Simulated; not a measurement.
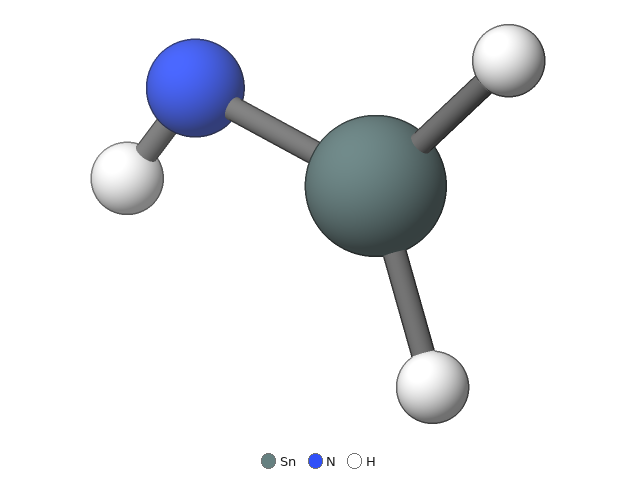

The picture shows a molecular structure as a ball-and-stick model.

**Which formula does it have?**

H₃NSn, 5 atoms: 3 hydrogen, 1 nitrogen and 1 tin.

**What is the point group of this geometry?**

Cs.

**How many bonds of each kind are drawn?**

2 Sn–H, 1 N–Sn, 1 N–H. Sticks follow a distance rule.

More results for the same structure follow; atom numbers are the same in all pictures, views and colours differ. Computed geometry: PBE0-D4/def2-TZVP optimisation.

### Dipole moment

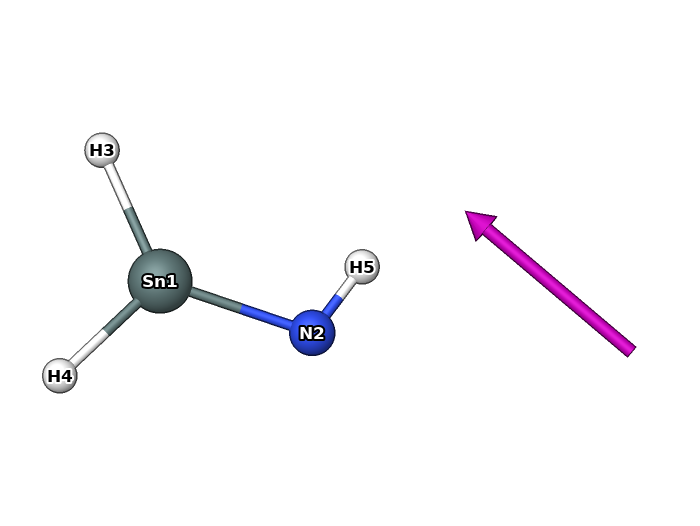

The arrow beside the molecule shows the direction of the dipole moment, from the negative to the positive end (its length means nothing). Method: RKS PBE0-D4/def2-TZVP, core potentials on Sn.

**How large is the dipole moment?**

2.98 D; it points from the side of N2, H5 to the side of H3 (the outermost atoms at the two ends).

### Charges

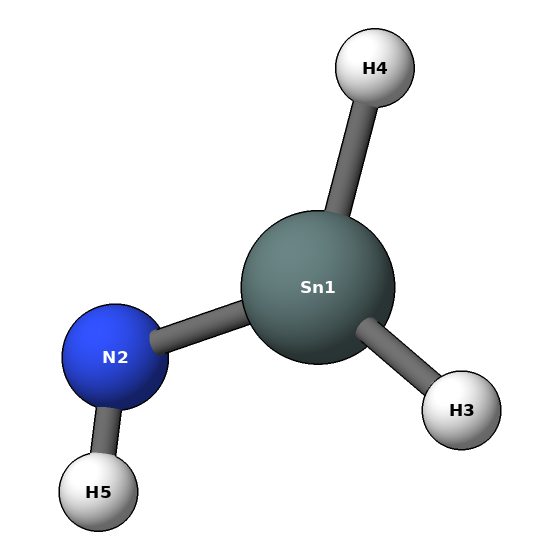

The questions are on Mulliken charges. Properties computed with RKS PBE0-D4/def2-TZVP, core potentials on Sn.

Give the Mulliken charges atom by atom.

```
atom  value (e)
 Sn1       0.52
  N2      −0.67
  H3      −0.03
  H4      −0.03
  H5       0.22
```

### Vibrations

Harmonic vibrations computed with RKS PBE0-D4/def2-TZVP, core potentials on Sn at a stationary point of the same level.

**List the wavenumbers.**

9 modes: 398, 410, 687, 689, 776, 940, 1891, 1967, 3471 cm⁻¹.

### Thermal motion

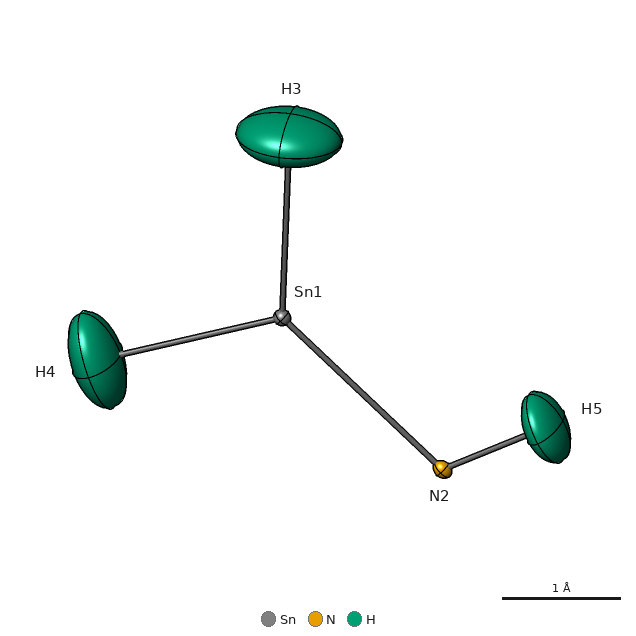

Displacement ellipsoids at the 50 % level, enlarged 1.5 times, from the internal vibrations of the free molecule (harmonic, no overall translation or rotation; no half-axis is drawn under 0.075 Å). Vibrations computed with RKS PBE0-D4/def2-TZVP, core potentials on Sn. Temperature: 298 K.

Give the displacement parameters, one line for each set of equivalent atoms.

```
atom  U_eq (Å²)   rms amplitudes (Å)
 Sn1    0.00002  0.004, 0.004, 0.005
  N2    0.00070  0.017, 0.019, 0.038
  H3     0.0260  0.094, 0.176, 0.195
  H4     0.0226  0.092, 0.152, 0.190
  H5     0.0147  0.071, 0.139, 0.141
```

Mulliken values depend strongly on the basis set and can even reverse the polarity of a bond.

Wall-clock times with 5 atoms in the input: PBE0-D4/def2-TZVP relaxation, 11 s; PBE0-D4/def2-TZVP vibrational analysis, 38 s. They ran on 4 threads of Intel Xeon at 2.5 GHz. Launch command: `dft run in.yaml --threads 4 --pin off --events-out ev --progress --plain --max-ram 9574MiB`. The times give a sense of scale, and aren't a controlled comparison. The hosts were shared, and the program was a development build.
